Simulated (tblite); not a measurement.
**Molecular dynamics, with input and output: C3H10PSi (charge +1)**

- system: C3H10PSi, charge +1, SMILES C=C(C)[SiH2][PH3+]
- method: GFN2-xTB Langevin dynamics, gas phase (tblite 0.8.0)

It belongs to a series of runs on one base structure; here: H on Si replaced by isopropenyl.

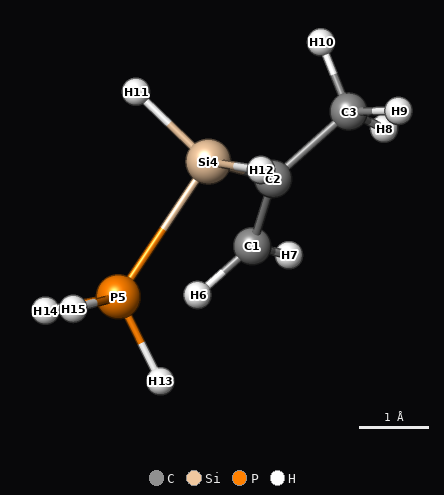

Figure 1. The input geometry (ball-and-stick view, seen at a tilt; atoms are numbered from 1 in the order of the input). Bond lengths as drawn: C–C 1.33 to 1.50 Å, C–H 1.08 to 1.09 Å, C–Si 1.89 Å, H–P 1.38 Å, H–Si 1.46 Å and P–Si 2.37 Å.

Input:
```
{"job": {"kind": "md", "xc": "GFN2-xTB", "basis": "xTB", "temperature": 400, "steps": 2000, "every": 50}, "charge": 1, "multiplicity": 1}
C      0.132383     0.583643    -1.466536
C     -0.557271     0.673830    -0.330986
C     -1.593111     1.736802    -0.115194
Si    -0.309727    -0.541404     1.091975
P      1.631322    -1.722952     0.430537
H      0.877306    -0.183554    -1.638544
H     -0.021852     1.274008    -2.279803
H     -1.632541     2.415437    -0.962497
H     -1.374657     2.312683     0.781756
H     -2.576851     1.289234     0.014505
H     -1.258640    -1.649599     1.218048
H      0.158647     0.010025     2.365753
H      2.770732    -1.023271     0.101861
H      1.589252    -2.608438    -0.623024
H      2.160594    -2.558454     1.390237
```

The first line tells a small driver script what to run in tblite; the rest is the geometry in Å.

Launch command:
```bash
OMP_NUM_THREADS=1 python <driver script> task.json out
```

Output:
```
t/fs     T/K      E/eV
    0.0   319.0   -416.55353
   25.0   205.4   -415.90991
   50.0   459.4   -416.02167
   75.0   398.9   -415.70603
  100.0   373.5   -415.84182
  125.0   412.8   -416.00072
  150.0   258.9   -415.68460
  175.0   343.2   -415.69634
  200.0   474.2   -415.79521
  225.0   349.8   -415.67343
  250.0   418.3   -415.93124
  275.0   524.5   -415.75365
  300.0   423.7   -415.52752
  325.0   367.1   -415.28069
  350.0   634.8   -415.60533
  375.0   411.7   -415.51776
  400.0   403.2   -415.49152
  425.0   682.0   -415.86633
  450.0   456.1   -415.26264
  475.0   566.5   -415.55618
  500.0   374.5   -415.52381
  525.0   443.4   -415.67544
  550.0   459.9   -415.70380
  575.0   556.0   -415.96118
  600.0   428.4   -415.85053
  625.0   681.2   -415.83628
  650.0   499.2   -415.54139
  675.0   519.7   -415.46021
  700.0   528.5   -415.50296
  725.0   599.9   -415.50820
  750.0   513.2   -415.74219
  775.0   375.3   -415.61487
  800.0   497.7   -415.84141
  825.0   402.3   -415.90840
  850.0   494.7   -415.98683
  875.0   350.3   -415.62662
  900.0   370.4   -415.77454
  925.0   425.3   -415.70101
  950.0   348.6   -415.71067
  975.0   493.6   -415.83198
 1000.0   483.2   -415.79047
```

Trajectory as extended XYZ (Å, eV, eV/Å), 7 of the 41 frames kept, from step=0 to step=40:
```
15
Properties=species:S:1:pos:R:3:forces:R:3 step=0 time_fs=0.0 energy=-416.55353 temperature=319.0
C     0.1324    0.5836   -1.4665    0.0027   0.0018   0.0005
C    -0.5573    0.6738   -0.3310    0.0000   0.0013   0.0040
C    -1.5931    1.7368   -0.1152   -0.0046  -0.0024  -0.0015
Si   -0.3097   -0.5414    1.0920    0.0025   0.0002   0.0021
P     1.6313   -1.7230    0.4305    0.0071   0.0001  -0.0010
H     0.8773   -0.1836   -1.6385    0.0027   0.0008   0.0009
H    -0.0219    1.2740   -2.2798    0.0017   0.0003   0.0013
H    -1.6325    2.4154   -0.9625   -0.0021  -0.0012  -0.0059
H    -1.3747    2.3127    0.7818    0.0027   0.0054   0.0034
H    -2.5769    1.2892    0.0145   -0.0034  -0.0037   0.0017
H    -1.2586   -1.6496    1.2180    0.0012   0.0015   0.0024
H     0.1586    0.0100    2.3658   -0.0020   0.0017  -0.0045
H     2.7707   -1.0233    0.1019   -0.0049  -0.0048  -0.0007
H     1.5893   -2.6084   -0.6230   -0.0001   0.0011  -0.0035
H     2.1606   -2.5585    1.3902   -0.0035  -0.0022   0.0006
15
Properties=species:S:1:pos:R:3:forces:R:3 step=7 time_fs=175.0 energy=-415.69634 temperature=343.2
C     0.4162    0.9462   -1.4698   -1.9779   1.5307   2.4837
C    -0.3373    0.8359   -0.3130    0.3129   0.1550  -2.1716
C    -1.5171    1.7757   -0.1000    2.1884   2.2580   0.6920
Si   -0.4354   -0.5774    0.8679    0.1581  -0.9454   1.8350
P     1.5101   -1.9277    0.6228    1.4743   0.3839   0.9035
H     1.1578    0.3005   -1.8269    0.6956  -0.7769  -0.0840
H     0.3092    1.9124   -1.9781    0.0560  -0.6518  -0.1379
H    -1.2415    2.6949   -0.6142    0.3710   0.5147  -0.2415
H    -1.6896    2.2142    0.9306   -0.2251  -1.5177  -0.9965
H    -2.3112    1.4998   -0.7191   -1.6530  -0.9732   0.0931
H    -1.3483   -1.7392    0.8585   -0.0686   0.2497  -0.3268
H    -0.2448   -0.3051    2.3667   -0.0369   0.0967  -0.9595
H     2.7689   -1.2580    0.5843   -0.8331  -0.1951  -0.0264
H     1.6047   -2.4845   -0.5951    0.0299  -0.4635  -0.7604
H     2.0232   -2.9933    1.3943   -0.4917   0.3350  -0.3030
15
Properties=species:S:1:pos:R:3:forces:R:3 step=13 time_fs=325.0 energy=-415.28069 temperature=367.1
C     0.4576    0.6713   -1.3429    2.5300  -0.1880  -1.5457
C    -0.4735    0.7854   -0.4337   -0.5154  -0.5191   1.1745
C    -1.7213    1.6941   -0.5881    2.1181  -2.4427   0.7289
Si   -0.3797   -0.4640    1.0137   -1.4950  -0.0142  -0.0405
P     1.5715   -1.8494    0.6732   -2.3750  -1.5471  -1.7985
H     1.3927   -0.0037   -1.2954   -1.5751   0.7928   0.1293
H     0.4929    1.3083   -2.2255   -0.0811  -0.1276   0.1930
H    -1.3446    2.4661   -1.2985   -1.5640  -0.7511   0.3419
H    -1.9232    2.0511    0.4177   -0.2802   0.5166  -0.3095
H    -2.3897    0.7902   -0.7506   -0.2807   2.1389  -0.8076
H    -1.7218   -1.2432    1.2561    1.3553   0.3901  -0.2478
H     0.1865    0.1176    2.2166    0.1026   0.0298   0.3958
H     2.5663   -1.0999    0.9273    2.5186   1.9392   1.1468
H     2.2715   -2.5216   -0.3370   -0.6005   0.0851  -0.0406
H     1.6783   -2.8443    1.5784    0.1424  -0.3027   0.6800
15
Properties=species:S:1:pos:R:3:forces:R:3 step=20 time_fs=500.0 energy=-415.52381 temperature=374.5
C     0.2919    0.7599   -1.5045    1.2405  -1.3749  -0.5499
C    -0.5883    0.6540   -0.5153   -0.0872  -0.0136   0.8298
C    -1.8334    1.5862   -0.4882    1.8391  -1.6060   0.8036
Si   -0.4441   -0.5021    0.9473    2.0125   1.8939   1.4224
P     1.8003   -1.7544    0.8272   -3.5323   0.0258   0.0134
H     1.2626    0.2217   -1.8112   -1.6236   0.5416   1.3300
H    -0.0272    1.3425   -2.3048   -0.2210   1.2515  -1.2622
H    -2.4642    1.2724   -1.2503   -1.1985  -0.3174  -1.4272
H    -1.3854    2.5048   -0.6970   -0.0504   1.7567  -0.2010
H    -2.3889    1.5750    0.4344    0.1457   0.0457   0.3250
H    -1.0947   -1.6815    0.6934   -1.3608  -2.1073  -0.1594
H    -0.1790    0.0587    2.3495   -0.3191  -0.4079  -0.9604
H     2.9330   -1.1689    0.8260    2.7412   1.5581  -0.3257
H     1.7556   -2.3245   -0.4053    0.3329  -0.2970  -0.2812
H     2.2075   -2.7705    1.5965    0.0809  -0.9493   0.4426
15
Properties=species:S:1:pos:R:3:forces:R:3 step=27 time_fs=675.0 energy=-415.46021 temperature=519.7
C     0.4741    0.4220   -1.1654    0.3983   0.9905  -0.6996
C    -0.6473    0.2078   -0.4799   -0.0533   0.7122   0.5139
C    -1.8955    0.6945   -1.1631   -1.1198  -0.5520  -0.1112
Si   -0.4357   -0.2597    1.3567    0.4052   0.9516  -0.0816
P     1.7581   -1.2963    0.5991    0.5454  -0.1347   1.1993
H     1.5237    0.4670   -0.8200   -0.7100  -0.2978  -0.2229
H     0.3085    0.8319   -2.1579    0.5875  -0.1658  -0.0184
H    -2.7780    0.0035   -1.1319    0.8199   0.5908   0.3720
H    -1.6526    0.8139   -2.2041   -0.0371  -0.1478  -0.5772
H    -2.2213    1.7109   -0.8902    0.1836  -0.5637   0.5700
H    -1.4489   -1.0882    1.9631   -0.0504  -0.4742   0.0912
H     0.0839    0.7879    2.3428   -0.1509  -0.6911  -0.6574
H     3.0553   -0.7439    0.6737   -0.5849  -0.0241  -0.0453
H     1.9721   -2.0829   -0.4574   -0.2091   0.1015  -1.8099
H     2.1394   -2.4550    1.2054   -0.0244  -0.2955   1.4770
15
Properties=species:S:1:pos:R:3:forces:R:3 step=33 time_fs=825.0 energy=-415.90840 temperature=402.3
C    -0.0389    1.2511   -1.1783    1.3749   2.4910  -0.1113
C    -0.8176    0.3694   -0.6159   -1.7407  -1.8312   0.1592
C    -2.0997   -0.1277   -1.3351    0.5023   0.5074  -0.7513
Si   -0.3697   -0.4769    0.9872   -0.1153  -0.5393   0.1040
P     2.0812   -1.1340    1.0334   -0.2832  -0.6579  -0.8555
H     0.8377    1.7243   -0.6302   -1.0009  -0.8464  -0.9817
H    -0.3577    1.7448   -2.0996    0.4279  -0.1704   0.2639
H    -1.9016   -1.0396   -1.9530   -0.0601   0.8198   0.5653
H    -2.3999    0.7035   -1.9947    0.2557  -0.4691  -0.1353
H    -3.0109   -0.2995   -0.7660    0.5414  -0.1947   0.6031
H    -1.1312   -1.7252    1.0832    0.2710  -0.1473   0.0487
H    -0.2910    0.2208    2.2524    0.1298   0.2600   0.2561
H     2.7738   -0.2294    1.8281    0.1265  -0.5309   0.2722
H     3.0602   -1.2899    0.0277   -0.5089   0.3111   0.2225
H     2.2457   -2.4806    1.4803    0.0793   0.9979   0.3402
15
Properties=species:S:1:pos:R:3:forces:R:3 step=40 time_fs=1000.0 energy=-415.79047 temperature=483.2
C    -0.6740    1.2046   -1.0623    1.1239  -0.6245   1.4804
C    -0.9248   -0.0554   -0.6221    0.7464   2.1675   0.6133
C    -1.5738   -1.0520   -1.4587   -1.3461  -2.7765  -0.6320
Si   -0.3105   -0.4994    1.1332   -0.2740  -1.3370  -0.2352
P     2.0639   -0.5265    0.9297    1.2100   0.4938   0.3452
H     0.0122    1.9598   -0.5797   -1.0756  -1.0171  -0.2752
H    -1.0306    1.4750   -2.0076   -0.3999   0.4506  -1.0688
H    -2.0494   -0.7195   -2.4060    0.9228   0.2272   0.5025
H    -2.4762   -1.6255   -0.9982    1.7180   0.7997  -0.1589
H    -0.7349   -1.8120   -1.6612   -1.4642   0.6817  -0.0893
H    -0.3717   -1.8565    1.8028   -0.0268   0.3790  -0.6225
H    -0.5183    0.4061    2.1967   -0.0948   1.0058   0.6648
H     3.2544    0.1401    1.3031   -0.7671   0.2995   0.0821
H     2.3162   -0.4045   -0.4016    0.0189  -0.1326  -0.4815
H     2.7278   -1.6987    1.1611   -0.2916  -0.6170  -0.1248
```

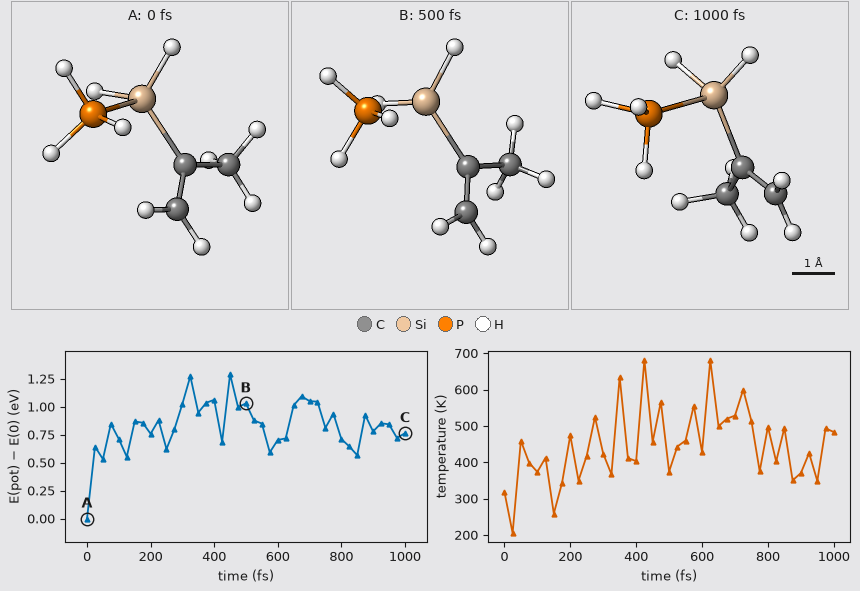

Figure 2. Frames of the molecular dynamics (ball-and-stick, seen at a tilt) above the curves, on which the letters mark them. The trajectory kept here has 41 frames over 1000 fs. The temperature starts at 319 K, ranges from 205 to 682 K and averages 469 K over the second half. The potential energy ends 0.763 eV above its first value. After an unweighted best fit of the last frame on the first, the root-mean-square displacement is 1.23 Å.

Summary:

```csv
quantity,value
outcome,finished
mean temperature over the second half,469 K
trajectory,"41 frames kept, 1000 fs"
hardware,"1 CPU thread, shared host"
wall time,47 s
peak memory,0.19 GiB
```
